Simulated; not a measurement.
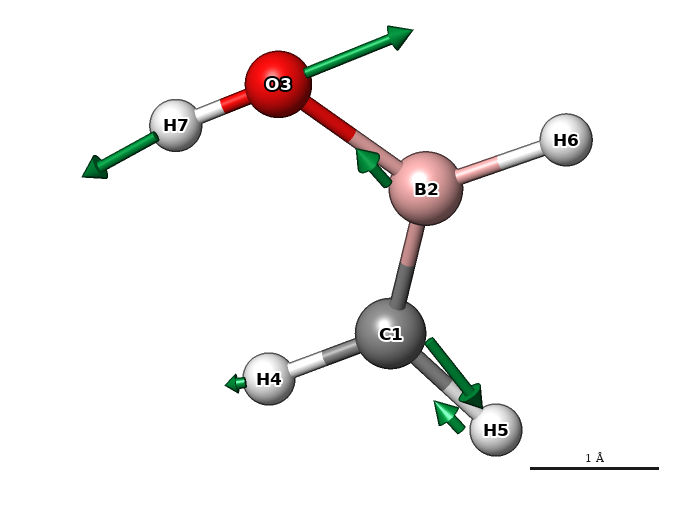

Arrows show the forces on the atoms, 0.2 Å of arrow for 1 eV/Å; forces under a tenth of the largest aren't drawn. The species has charge −1 and is a spin singlet. Level of theory: PBE-D4/def2-TZVPPD.

Question: On which atom is the force largest, and how large is it?

Answer: On O3: 4.75 eV/Å.

Question: Which bond do the forces act along most?

Answer: O3–H7, now 0.907 Å: the forces push its atoms apart, so a first step downhill lengthens it.

List the force components in the frame of the picture (x right, y up, z towards the viewer), in eV/Å.

| atom | Fx | Fy | Fz |
| --- | --- | --- | --- |
| C1 | 2.13 | −2.69 | −1.38 |
| B2 | −1.26 | 1.41 | 1.12 |
| O3 | 4.26 | 1.72 | 1.24 |
| H4 | −0.83 | −0.12 | −0.15 |
| H5 | −1.10 | 1.19 | 0.40 |
| H6 | −0.24 | 0.10 | 0.02 |
| H7 | −2.94 | −1.62 | −1.24 |

Time and hardware: the PBE-D4/def2-TZVPPD run behind this (7 atoms in its input) took 0.9 s of wall time on 4 threads (processor not recorded). The program was a development build.
